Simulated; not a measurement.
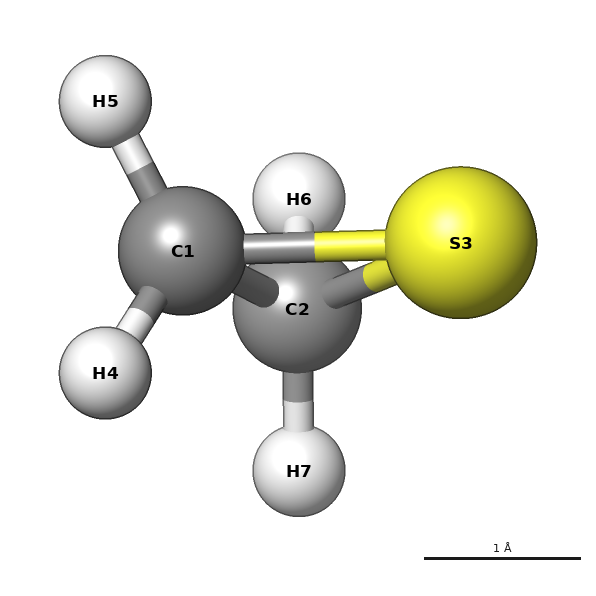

The computed structure is the end point of a PBE0-D4/def2-TZVP optimisation. No frequency run is at hand to confirm it as a minimum.

Estimate the angles C2–C1–S3, C2–C1–H4, S3–C1–H4, H4–C1–H5, C1–S3–C2.

| angle | degrees |
| --- | --- |
| C2–C1–S3 | 65.8 |
| C2–C1–H4 | 118.1 |
| S3–C1–H4 | 115.4 |
| H4–C1–H5 | 115.0 |
| C1–S3–C2 | 48.4 |

Cost: the PBE0-D4/def2-TZVP relaxation behind this (7 atoms in its input) took 5.5 s on 2 threads of AMD EPYC 9R14. The host was shared with other jobs. The program was a development build.
